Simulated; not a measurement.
# Sr: single-point calculation

System: Sr (Fm-3m, 1 atom in the cell).
Method: DFT PBE, scalar-relativistic, plane waves, PAW, no spin polarisation.

It belongs to a series of runs on one base structure; here: bands on a fine mesh, Fermi surface. Figures and captions count atoms from 1; the log counts them from 0 in places.

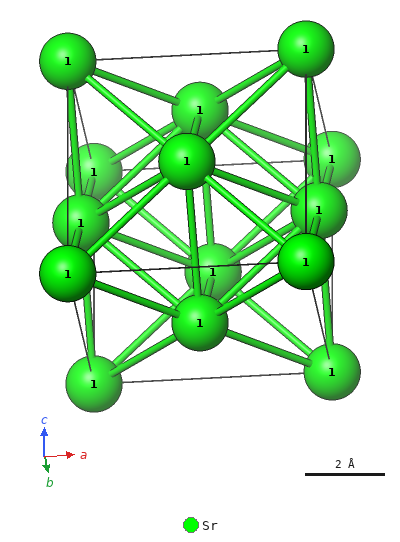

**Figure 1.** The input geometry (ball-and-stick view of the cell 4 times as large as that of the calculation, set on its symmetry axes, seen at an oblique angle; atoms are numbered from 1 in the order of the input). An atom can appear more than once, as a periodic image.

Results in brief

- outcome: converged
- space group (tolerance 0.01 Å): Fm-3m (225)
- electrons treated: 10
- free energy: −3544.2187 eV
- Fermi energy: 4.941 eV
- gap on the k-point mesh: none (metallic)
- pressure: −0.30 GPa
- largest force (length of the vector): under 0.001 eV/Å
- hardware: 4 threads of Arm Neoverse V1, 24 GiB of memory available, shared host
- wall time: 1.6 s (CPU time 5.4 s)
- peak memory: 0.34 GiB

Input
```yaml
crystal:
  lattice:
    - [0.0, 3.039999495, 3.039999495]
    - [3.039999495, 0.0, 3.039999495]
    - [3.039999495, 3.039999495, 0.0]
  atoms:
    - { symbol: Sr, position: [0.0, 0.0, 0.0] }
basis:
  ecutwfc: 420
  ecutrho_ratio: 4
kpoints:
  mp_grid: { grid: [10, 10, 10] }
hamiltonian:
  xc: pbe
scf:
  occupations: { method: gaussian, width: 0.05 }
output:
  forces: true
  stress: true
  eigenvalues: true
  eigenstates:
    nscf_kmesh: { grid: [18, 18, 18] }
    de_dk: true
    e_range: [-2.5, 2.5]
  write_density: true
  write_potential: true
  elf: true
  volumetric_format: npy
```

Command:
```bash
dft run input.yaml --threads 4 --pin off --max-ram 9216MiB --backend cpu --events-out ev --progress --plain --runs-dir out
```

Log
```
Engine: dft, aarch64-unknown-linux-gnu
Pseudopotentials: kind: paw
Pseudopotential: Sr, paw, valence charge 10, recommended cutoff 420 eV (normal), Sr.paw
Functional definition: PBE
  parameter kappa = 0.804
  parameter beta = 0.06672455060314922
  exchange = pbe_x(kappa = kappa, mu = beta*pi^2/3)
  correlation = pbe_c(beta = beta)
Crystal: 1 atoms, lattice volume = 56.189 Å³
Basis set: ecut = 420 eV, 1067 PW (Γ), exchange–correlation on 60×60×60 points (8 copies of the dense FFT grid, shifted against one another)
Bands: 9, of which v1, the nominal top of the filled ones, is band 5 counted from 1 (4 counted from 0)
Symmetry: 48 space group operations
Space group: Fm-3m (ITA 225), of the structure as read, at distance tolerance 3.8e-5 Å
k-points: 47 of 1000
Non-local potential: Sr, projectors of the file, l = 0: 3, l = 1: 2, l = 2: 2
PAW form: soft (Blöchl's): semilocal exchange-correlation on the pseudo side does not see the compensation charge
PAW one-centre angular grid: Sr, 110 points (default); XC on 64 Gauss nodes
Initial density: superposition of atomic densities (neutral atoms: chi_scale 0, normalization atom), corrected by the library's trained network
Initial wavefunctions: pseudopotential atomic-orbital guess
Functional: x = pbe(κ = 0.804, μ = 0.2195149727645171), c = pbe(β = 0.06672455060314922)
SCF iter   1: F=—  HF=-3544.218238 eV  |F-HF|=—  |Δ(HF+E_count)|=         —  Δρ=9.15e-4  dr2=7.09e-4  ethr=1.77e-3  ⟨swp⟩=7.2  Hψ=3753  notcnv=0
preconditioner: auto → none  [metal: Δε(μ)=0.025 eV  Ē_g=3.436 eV  σ=0.050 eV  W_gap=0.27  n_scr=8 (ndim 8)  ℏωp=7.0 eV  f_vac=0.000  D(μ)=2.64/eV (n_scr^D=14)  sad-step TF]
SCF iter   2: F=—  HF=-3544.218702 eV  |F-HF|=—  |Δ(HF+E_count)|=   4.65e-4  Δρ=5.69e-4  dr2=3.52e-4  ethr=7.09e-6  ⟨swp⟩=2.6  Hψ=1089  notcnv=0
SCF iter   3: F=—  HF=-3544.218733 eV  |F-HF|=—  |Δ(HF+E_count)|=   3.03e-5  Δρ=2.09e-4  dr2=3.35e-5  ethr=3.52e-6  ⟨swp⟩=1.0  Hψ=423  notcnv=0
SCF iter   4: F=—  HF=-3544.218722 eV  |F-HF|=—  |Δ(HF+E_count)|=   1.03e-5  Δρ=1.01e-4  dr2=2.35e-6  ethr=3.35e-7  ⟨swp⟩=2.5  Hψ=616  notcnv=0
SCF iter   5: F=—  HF=-3544.218723 eV  |F-HF|=—  |Δ(HF+E_count)|=   4.98e-7  Δρ=2.67e-5  dr2=1.45e-7  ethr=2.35e-8  ⟨swp⟩=2.6  Hψ=596  notcnv=0
SCF iter   6: F=—  HF=-3544.218727 eV  |F-HF|=—  |Δ(HF+E_count)|=   3.86e-6  Δρ=5.33e-6  dr2=6.93e-9  ethr=1.45e-9  ⟨swp⟩=1.3  Hψ=487  notcnv=0
SCF iter   7: F=—  HF=-3544.218727 eV  |F-HF|=—  |Δ(HF+E_count)|=   2.29e-9  Δρ=5.47e-7  dr2=9.75e-11  ethr=6.93e-11  ⟨swp⟩=2.3  Hψ=613  notcnv=0
SCF iter   8: F=-3544.218727 eV  HF=-3544.218727 eV  |F-HF|=4.55e-13  |Δ(HF+E_count)|=  2.41e-11  Δρ=5.83e-8  dr2=6.37e-13  ethr=1.00e-12  ⟨swp⟩=7.1  Hψ=2018  notcnv=0
SCF 1 converged in 8 iterations: F = -3544.218727 eV  dr2 = 6.37e-13
  greatest PAW one-centre occupation: 0.988 electrons in one spin orbital (limit 2), on the Sr atom at site 0 (counted from 0), in its partial waves of l = 0
```

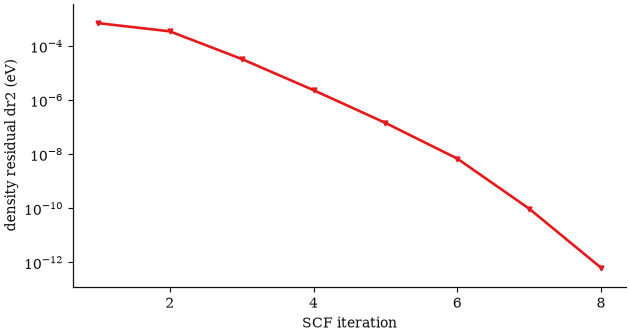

**Figure 2.** Convergence of the self-consistent field: density residual dr2 against the SCF iteration. The residual falls at every step.

```
NSCF: frozen V_eff on 195 k-points
SCF converged after 8 iterations
Free energy (F): -3544.218727 eV
Harris-Foulkes:  -3544.218727 eV  (|F-HF|=4.55e-13)
Internal energy: -3544.215447 eV  (E = F + TS)
E sigma→0 (E₀):  -3544.217087 eV
Entropy (-TS):   -0.003280 eV (-3.280 meV/atom)
Fermi energy:    4.941068 eV
--- Per-component energies (eV) ---
  E_band       = -138.059988
  E_kinetic    = 241.236056
  E_local      = -776.713818  (includes V_loc(G=0)·N_el)
  E_nonlocal   = 202.835699
  E_hartree    = 197.211980
  E_xc         = -171.142183
  E_vxc        = -159.133240  (∫ρ·V_xc dr)
  E_paw        = -2694.712265  (= ΣΔE_a)
  E_vpaw       = -40.708632  (= ΣTr[D̂ρ^β])
  E_aug_tail   = -0.000001  (compensation charges beyond the density's cutoff)
  E_ewald      = -542.930916
  E_smearing   = -0.003280  (= −TS)
  E_closure    = -0.000000  (closes the sum)
  Σ components = -3544.218727   (vs F -3544.218727, Δ=0.00e0)
--- Forces (eV/Å), atoms counted from 1 ---
  atom   1  Sr    -0.00000000    -0.00000000     0.00000000
  max |Σ_I F_I| component: 1.49e-32 eV/Å
--- Stress (GPa, compression-positive) ---
       -0.299458       0.000000       0.000000
       -0.000000      -0.299458      -0.000000
        0.000000      -0.000000      -0.299458
  P = ⅓ Tr σ = -0.2995 GPa (-2.995 kbar)
--- Band table (eV; the first three rows and the last of 47) ---
  k-point 0: bands = ["-31.7060", "-13.5991", "-13.5991", "-13.5991", "1.3116", "7.2518", "7.2518", "7.2518", "8.6857"]
  k-point 1: bands = ["-31.7049", "-13.6169", "-13.6015", "-13.6015", "1.4688", "7.0094", "7.3231", "7.3231", "8.5914"]
  k-point 2: bands = ["-31.7017", "-13.6629", "-13.6078", "-13.6078", "1.9194", "6.4746", "7.4216", "7.4216", "8.5252"]
  k-point 46: bands = ["-31.6894", "-13.7342", "-13.7019", "-13.6670", "4.9063", "5.4560", "5.6455", "7.3122", "10.0021"]
--- Fermi surface from the table of eigenstates, both spin states counted (twice the sheets' area in a run without spin) ---
  How far the three rows differ hints at the mesh's error and does not bound it.
  reading                E - E_F (eV)   area (Å⁻²)  resistivity times mean free path along x, y, z (Ω·m²), under one mean free path over the surface
  by tetrahedra                0.0136        7.810  3.9142e-15  3.9142e-15  3.9142e-15
  by the states' slopes  not read: the table lacks a row of a band that the level cuts (widen output.eigenstates.e_range, raise output.eigenstates.top_band)
  on every second point  not read: on its mesh, or on one of the eight of every second point, the electrons fill whole bands (an insulator's do; a metal wants a denser output.eigenstates.nscf_kmesh)
```

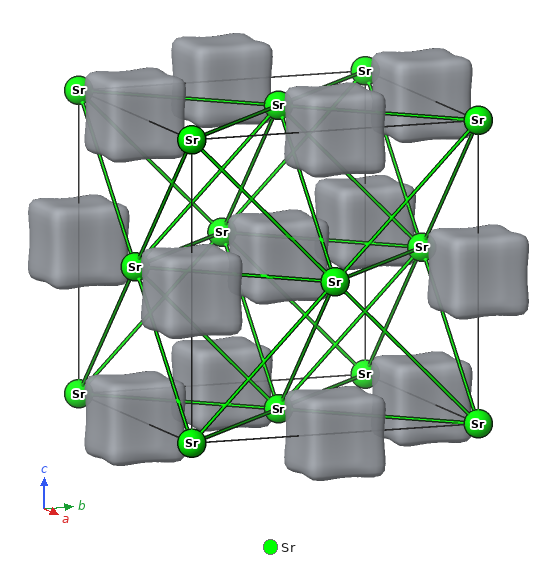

**Figure 3.** Isosurface of the ELF at 0.55 (grey), seen slightly off an axis. Core shells and regions of very low density are left out. Sticks mark near contacts. The outline is the cell set on symmetry axes. Values along the shortest contacts: Sr–Sr (4.30 Å): the ELF is about 0.30 at the midpoint; no localised pair between them. Core electrons are frozen (PAW), so the fields are smoothed inside the atomic spheres.

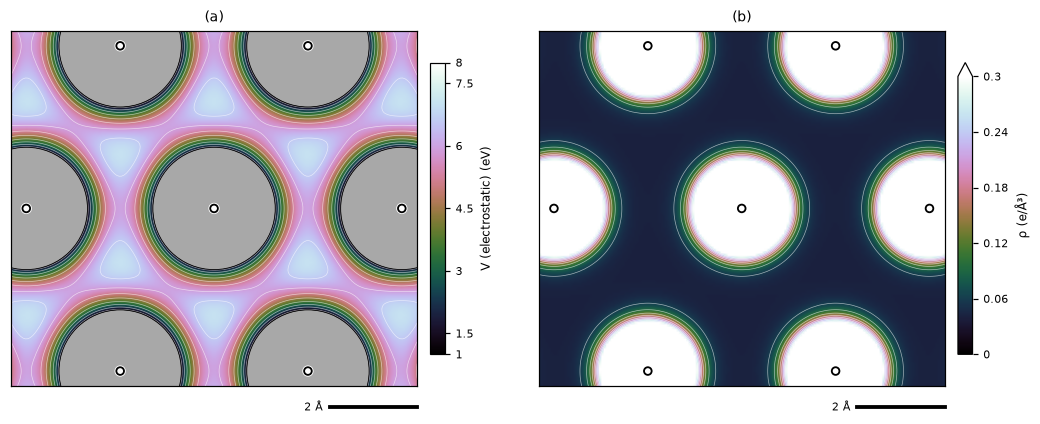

**Figure 4.** (a) electrostatic potential (local pseudopotential plus Hartree) felt by an electron; (b) valence charge density (pseudo) on the (111) plane of the conventional cell. Circles mark the nuclei in the plane (Sr). Grey discs, where drawn, cover atomic cores. Atoms in the plane: Sr. Sr–Sr (4.30 Å): ρ at the midpoint is about 0.04 e/Å³. Away from the nuclei the density in this plane falls to 0.04 e/Å³ at its lowest. Outside the cores the potential energy rises away from the atoms and is highest about 2.5 Å from the nearest atoms; outside the discs it spans about 6 eV, and its zero is arbitrary.
